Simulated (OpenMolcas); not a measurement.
**A workflow on [NH2]− (SMILES [NH2-])**

We compute a series of 9 runs (HF/6-31G, CASSCF(8,6)/6-31G, CASPT2(8,6)/6-31G, CASPT2[IPEA 0](8,6)/6-31G, SC-NEVPT2(8,6)/6-31G, PC-NEVPT2(8,6)/6-31G, MC-PDFT[tPBE](8,6)/6-31G, MRCI(8,6)/6-31G, and more) of [NH2]−. 

Program for the calculation: OpenMolcas 26.06.

### Step 1. Starting point

[NH2]− has 3 atoms, charge -1, and is taken as a singlet. SMILES: `[NH2-]`. The N1–H3 distance was set to 1.284 Å, away from the relaxed value.

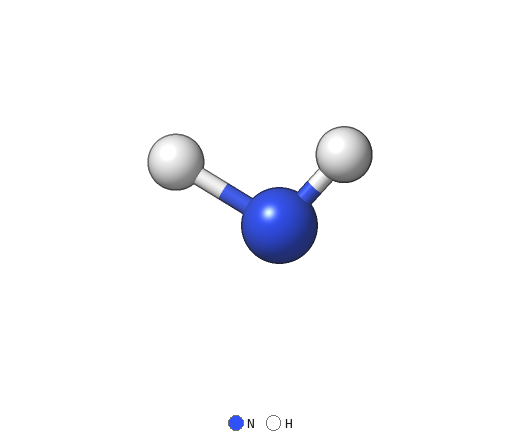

Viewed from a chosen angle; nitrogen blue, hydrogen white.

### Step 2. The energy at HF/6-31G (run 1)

mol.xyz

```xyz
3

N      0.544708    -0.104184     0.292070
H      0.328008     0.900016     0.279370
H     -0.467700    -0.598200    -0.324700
```

step1.input

```
* H2N Hartree-Fock

&GATEWAY
  BasLib
  $CurrDir
  Coord
  mol.xyz
  Basis
  6-31G
  Group
  NoSym

&SEWARD

&SCF
  Charge
  -1
  PrOrbitals
  1 1
```

The basis set 6-31G is read from a file made from the Basis Set Exchange's data (not shown).

Run with:

```bash
export MOLCAS_MEM=1860
pymolcas step1.input > step1.log
```

The program printed:

```text
--- Start Module: gateway ---
[...]
--- Stop Module: gateway /rc=_RC_ALL_IS_WELL_ ---
--- Start Module: seward ---
[...]
      Basis functions           13
--- Stop Module: seward /rc=_RC_ALL_IS_WELL_ ---
--- Start Module: scf ---
[...]
       Convergence after  14 Iterations
[...]
::    Total SCF energy                                -55.4328413281
[...]
      Total spin, S                                     0.0000000000
[...]
      Total electronic charge=   10.000000
      Total            charge=   -1.000000
[...]
      Dipole Moment (debye):
      Origin of the operator (angstrom)=    0.4674   -0.0721    0.2525
                   X= -5.4864E-01               Y=  1.3155E+00               Z= -1.6405E-01           Total=  1.4347E+00
      Center of Charge (angstrom)
[...]
--- Stop Module: scf /rc=_RC_ALL_IS_WELL_ ---
[...]
```

Run time: 1.4 s. Hardware: 1 thread of Arm Neoverse V2, shared host; peak memory 0.37 GiB.

### Step 3. A single-point energy at CASSCF(8,6)/6-31G (run 2)

mol.xyz is that of step 2.

step2.inp

```
&GATEWAY
 BasLib=$CurrDir
 Coord=mol.xyz
 Basis=6-31G
 Group=NoSym

&SEWARD

&RASSCF
 FileOrb=$CurrDir/step1.ScfOrb
 Spin=1
 Nactel=8 0 0
 Inactive=1
 Ras2=6
 OrbListing=Nothing
 OrbAppear=Compact
```

The basis set 6-31G is read from a file made from the Basis Set Exchange's data (not shown).

Run with:

```bash
export MOLCAS_MEM=1860
pymolcas step2.inp > step2.log
```

The program printed:

```text
--- Start Module: gateway ---
[...]
--- Stop Module: gateway /rc=_RC_ALL_IS_WELL_ ---
--- Start Module: seward ---
[...]
      Basis functions           13
--- Stop Module: seward /rc=_RC_ALL_IS_WELL_ ---
--- Start Module: rasscf ---
[...]
      Number of active orbitals                  6
[...]
      Spin quantum number                      0.0
[...]
      Active orbitals                            6
[...]
      Number of CSFs                           105
[...]
      Number of root(s) required                 1
[...]
      Convergence after 14 iterations
[...]
      printout of CI-coefficients larger than  0.05 for root  1
      energy=     -55.489579
      conf/sym  111111     Coeff  Weight
             1  222200  -0.97830 0.95708
            31  220220   0.15919 0.02534
            52  202202   0.10492 0.01101
      Natural orbitals and occupation numbers for root  1
      sym 1:   1.996206   1.973572   1.944988   1.998472   0.058613   0.028149
      ************************************************************************************************************************
      *                                                    Final results                                                     *
[...]
::    RASSCF root number  1 Total energy:    -55.48957945
[...]
      Total electronic charge=   10.000000
      Total            charge=   -1.000000
[...]
      Dipole Moment (debye):
      Origin of the operator (angstrom)=    0.4674   -0.0721    0.2525
                   X= -5.4043E-01               Y=  1.1657E+00               Z= -1.7557E-01           Total=  1.2968E+00
      Center of Charge (angstrom)
[...]
--- Stop Module: rasscf /rc=_RC_ALL_IS_WELL_ ---
[...]
```

Run time: 1.5 s. Hardware: 1 thread of Arm Neoverse V2, shared host; peak memory 0.37 GiB.

Runs 3 to 8 aren't shown in full; the table further down has their settings and results.

### Step 4. A single-point energy at MRACPF(8,6)/6-31G (run 9)

mol.xyz is that of step 3.

step9.inp

```
* H2N MR-ACPF
>>> EXPORT MOLCAS_PRINT=2

&GATEWAY
 BasLib=$CurrDir
 Coord=mol.xyz
 Basis=6-31G
 Group=NoSym

&SEWARD

&RASSCF
 FileOrb=$CurrDir/step2.RasOrb
 Spin=1
 Nactel=8 0 0
 Inactive=1
 Ras2=6
 OrbListing=Nothing
 OrbAppear=Compact

&MOTRA
 LumOrb
 Frozen=1

&GUGA
 Electrons=8
 Spin=1
 Inactive=0
 Active=6
 CIAll=1

&MRCI
 ACPF
```

The basis set 6-31G is read from a file made from the Basis Set Exchange's data (not shown).

Run with:

```bash
export MOLCAS_MEM=1860
pymolcas step9.inp > step9.log
```

The program printed:

```text
--- Start Module: gateway ---
[...]
--- Stop Module: gateway /rc=_RC_ALL_IS_WELL_ ---
[...]
      Basis functions           13
[...]
      Number of active orbitals                  6
[...]
      Spin quantum number                      0.0
[...]
      Active orbitals                            6
[...]
      Number of CSFs                           105
[...]
      Number of root(s) required                 1
[...]
      Convergence after  4 iterations
[...]
      printout of CI-coefficients larger than  0.05 for root  1
      energy=     -55.489579
      conf/sym  111111     Coeff  Weight
             1  222200  -0.97830 0.95708
            31  220220   0.15919 0.02534
            52  202202   0.10492 0.01101
      Natural orbitals and occupation numbers for root  1
      sym 1:   1.996206   1.973572   1.944988   1.998472   0.058613   0.028149
      ************************************************************************************************************************
      *                                                    Final results                                                     *
[...]
::    RASSCF root number  1 Total energy:    -55.48957945
[...]
      Dipole Moment (debye):
      Origin of the operator (angstrom)=    0.4674   -0.0721    0.2525
                   X= -5.4042E-01               Y=  1.1657E+00               Z= -1.7557E-01           Total=  1.2968E+00
      Center of Charge (angstrom)
[...]
      *** WARNING: Default frozen orbitals is overwritten by user input.
      *** Default values:   1
[...]
--- Start Module: guga ---
[...]
--- Stop Module: guga /rc=_RC_ALL_IS_WELL_ ---
--- Start Module: mrci ---
[...]
       USE THE DEFAULT ACPF G-VALUE GFAC=  0.25000000000000000
[...]
    MR ACPF CALCULATION.
[...]
            REFERENCE CI ENERGY:   -55.48957945
[...]
        ACPF CORRELATION ENERGY:    -0.07753359
                    ACPF ENERGY:   -55.56711304
[...]
      Total electronic charge=   10.000000
      Total            charge=   -1.000000
[...]
  ACPF State   1     Total energy:    -55.56711304
[...]
--- Stop Module: mrci /rc=_RC_ALL_IS_WELL_ ---
[...]
```

Run time: 1.9 s. Hardware: 1 thread of Arm Neoverse V2, shared host; peak memory 0.37 GiB.

### Step 5. All runs side by side

```csv
run,level,active rule,inactive,energy (Eh),wall time
1,HF/6-31G,–,–,-55.432841,1.4 s
2,"CASSCF(8,6)/6-31G",full valence,1,-55.489579,1.5 s
3,"CASPT2(8,6)/6-31G",full valence,1,-55.557983,1.4 s
4,"CASPT2[IPEA 0](8,6)/6-31G",full valence,1,-55.558490,1.4 s
5,"SC-NEVPT2(8,6)/6-31G",full valence,1,-55.554032,1.5 s
6,"PC-NEVPT2(8,6)/6-31G",full valence,1,-55.555672,1.5 s
7,"MC-PDFT[tPBE](8,6)/6-31G",full valence,1,-55.723806,1.6 s
8,"MRCI(8,6)/6-31G",full valence,1,-55.565353,1.6 s
9,"MRACPF(8,6)/6-31G",full valence,1,-55.567113,1.9 s
```

### Step 6. Results

| quantity | value |
| --- | --- |
| run 9, MRACPF(8,6)/6-31G: total energy | -55.56711 Eh |

Below the HF energy at the same shape and in the same basis (6-31G): CASSCF(8,6) -56.7 mEh; CASPT2(8,6) -125.1 mEh; CASPT2[IPEA 0](8,6) -125.6 mEh; SC-NEVPT2(8,6) -121.2 mEh; PC-NEVPT2(8,6) -122.8 mEh; MRCI(8,6) -132.5 mEh. Active-space methods hold only the correlation inside their space unless a perturbation or CI step follows. All runs together took 14 s, the longest 1.9 s.
